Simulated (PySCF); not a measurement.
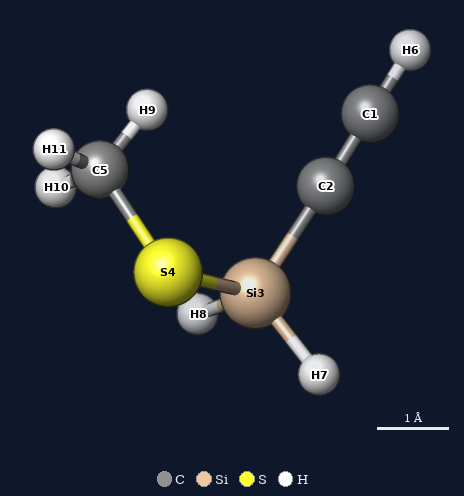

**Figure 1.** The structure as given in the input (ball-and-stick view, seen at a tilt; atoms are numbered from 1 in the order of the input).

**What a change does: NMR shielding calculation on C3H6SSi**

System: C3H6SSi, SMILES C#C[SiH2]SC.
Method of run A: GIAO PBE0/pcSseg-1 NMR shielding, non-relativistic, gas phase (PySCF 2.14.0).

The geometry comes from this level: PBE0-D3(BJ)/def2-SVP. Text and figures count atoms from 1; the logs count them from 0 in places.

**The input, run A**
```
{"job": {"kind": "nmr", "xc": "PBE0", "basis": "pcSseg-1"}, "charge": 0, "multiplicity": 1}
C      2.082355     1.520403    -0.437048
C      1.561703     0.492421    -0.044359
Si     0.723563    -1.034820     0.535286
S     -1.204660    -0.575729     1.329579
C     -1.953003     0.212650    -0.133120
H      2.550417     2.426473    -0.779821
H      1.491233    -1.658313     1.647307
H      0.630594    -1.964519    -0.629320
H     -1.367126     1.085828    -0.453354
H     -2.051242    -0.498050    -0.966084
H     -2.954895     0.546186     0.168261
```

The first line tells a small driver script what to run in PySCF; the rest is the geometry in Å.

Hardware: 1 CPU thread, shared host.

**Output (run A)**
```
coarse grid: 10232 points
cycle   1  E = -805.0497765857  dE =  2.857e-01  |g| = 3.669e-01  |ddm| = 3.064e+00
cycle   2  E = -805.0491837883  dE =  5.928e-04  |g| = 3.727e-01  |ddm| = 8.635e-01
cycle   3  E = -805.0840671115  dE = -3.488e-02  |g| = 1.006e-01  |ddm| = 4.147e-01
cycle   4  E = -805.0860734809  dE = -2.006e-03  |g| = 4.493e-02  |ddm| = 8.862e-02
cycle   5  E = -805.0865929778  dE = -5.195e-04  |g| = 7.187e-03  |ddm| = 4.013e-02
cycle   6  E = -805.0866072015  dE = -1.422e-05  |g| = 2.603e-03  |ddm| = 1.065e-02
cycle   7  E = -805.0866089355  dE = -1.734e-06  |g| = 4.933e-04  |ddm| = 2.409e-03
final grid: 89528 points
cycle   8  E = -805.1194780720  dE = -1.449e-05  |g| = 6.218e-03  |ddm| = 2.426e-02
cycle   9  E = -805.1194727099  dE =  5.362e-06  |g| = 7.633e-03  |ddm| = 1.289e-02
cycle  10  E = -805.1194877440  dE = -1.503e-05  |g| = 4.987e-04  |ddm| = 7.440e-03
cycle  11  E = -805.1194878055  dE = -6.152e-08  |g| = 1.958e-04  |ddm| = 6.609e-04
cycle  12  E = -805.1194878124  dE = -6.890e-09  |g| = 1.139e-04  |ddm| = 2.033e-04
cycle  13  E = -805.1194878157  dE = -3.282e-09  |g| = 2.111e-05  |ddm| = 9.052e-05
cycle  14  E = -805.1194878158  dE = -1.280e-10  |g| = 3.930e-06  |ddm| = 2.962e-05
converged SCF energy = -805.1194878158

GIAO shielding tensors (ppm)
atom      isotropic    diamagn.    paramagn.     s11        s22        s33       span
  0 C       78.894     261.345    -182.450     -8.460      1.860    243.282    251.742
  1 C      100.599     260.156    -159.557     -0.499     12.054    290.244    290.743
  2 Si     402.196     879.127    -476.931    355.174    393.418    457.997    102.824
  3 S      694.624    1057.490    -362.866    624.884    640.270    818.719    193.835
  4 C      170.207     251.088     -80.881    159.159    162.639    188.823     29.664
  5 H       28.813      31.842      -3.029     23.824     24.158     38.457     14.634
  6 H       26.444      26.776      -0.332     22.615     24.514     32.202      9.588
  7 H       26.413      27.918      -1.505     22.274     25.041     31.924      9.650
  8 H       29.020      31.468      -2.448     23.185     28.191     35.685     12.500
  9 H       29.409      30.121      -0.712     24.368     26.716     37.142     12.773
 10 H       29.191      28.741       0.450     23.471     26.369     37.733     14.262
```

Run B used a changed input.

**The two runs side by side**

```tsv
quantity	run A	run B
outcome	converged	converged
total energy (hartree)	−805.119488	−805.242719
HOMO (eV)	−7.05	−7.05
LUMO (eV)	−0.56	−0.63
dipole moment (D)	1.90	1.81
shielding of C1 (ppm)	78.9	77.8
shielding of C2 (ppm)	100.6	96.9
shielding of Si3 (ppm)	402.2	393.7
shielding of S4 (ppm)	694.6	678.9
shielding of H6 (ppm)	28.8	29.0
shielding of H9 (ppm)	29.0	28.9
shielding of H10 (ppm)	29.4	29.3
SCF iterations	14	13
basis functions	129	278
wall time (shared host)	11 s	32 s
```

Which change of the input explains these differences?

The change (lines with − go, lines with + come):
```diff
-"basis": "pcSseg-1"
+"basis": "pcSseg-2"
+"pop": false
```

The total energy of run B is 77.3 kcal/mol lower, which measures the change of settings and not a stability. The LUMO goes from −0.56 to −0.63 eV. The dipole moment goes from 1.90 to 1.81 D. Of all shieldings, the largest change is that of S4, by −15.8 ppm. The SCF takes 13 iterations against 14. The basis functions go from 129 to 278.

**Output (run B)**
```
coarse grid: 10232 points
cycle   1  E = -805.1917715711  dE =  2.653e-01  |g| = 4.012e-01  |ddm| = 2.614e+00
cycle   2  E = -805.1875141352  dE =  4.257e-03  |g| = 4.084e-01  |ddm| = 9.634e-01
cycle   3  E = -805.2284001512  dE = -4.089e-02  |g| = 1.141e-01  |ddm| = 4.842e-01
cycle   4  E = -805.2307800737  dE = -2.380e-03  |g| = 5.610e-02  |ddm| = 1.205e-01
cycle   5  E = -805.2315706985  dE = -7.906e-04  |g| = 9.686e-03  |ddm| = 4.919e-02
cycle   6  E = -805.2315936755  dE = -2.298e-05  |g| = 3.236e-03  |ddm| = 1.712e-02
cycle   7  E = -805.2315960868  dE = -2.411e-06  |g| = 7.575e-04  |ddm| = 3.454e-03
final grid: 89528 points
cycle   8  E = -805.2427084690  dE = -5.380e-05  |g| = 6.511e-03  |ddm| = 4.683e-02
cycle   9  E = -805.2427029537  dE =  5.515e-06  |g| = 7.873e-03  |ddm| = 1.334e-02
cycle  10  E = -805.2427184354  dE = -1.548e-05  |g| = 6.171e-04  |ddm| = 7.838e-03
cycle  11  E = -805.2427185254  dE = -9.006e-08  |g| = 2.150e-04  |ddm| = 1.434e-03
cycle  12  E = -805.2427185368  dE = -1.136e-08  |g| = 5.556e-05  |ddm| = 2.817e-04
cycle  13  E = -805.2427185376  dE = -7.867e-10  |g| = 2.259e-05  |ddm| = 8.958e-05
converged SCF energy = -805.2427185376

GIAO shielding tensors (ppm)
atom      isotropic    diamagn.    paramagn.     s11        s22        s33       span
  0 C       77.767     263.599    -185.832     -9.972      0.675    242.597    252.569
  1 C       96.905     258.097    -161.193     -6.041      6.997    289.758    295.799
  2 Si     393.738     878.346    -484.609    347.139    386.667    447.407    100.269
  3 S      678.862    1057.507    -378.645    609.361    625.211    802.014    192.653
  4 C      170.087     246.143     -76.056    158.768    162.740    188.754     29.986
  5 H       28.961      31.433      -2.472     24.031     24.362     38.489     14.458
  6 H       26.348      28.368      -2.020     22.689     24.567     31.787      9.098
  7 H       26.310      29.507      -3.197     22.327     25.047     31.557      9.230
  8 H       28.891      31.761      -2.871     23.174     28.018     35.480     12.306
  9 H       29.287      30.455      -1.168     24.180     26.717     36.963     12.783
 10 H       29.187      28.942       0.245     23.664     26.482     37.416     13.751
```
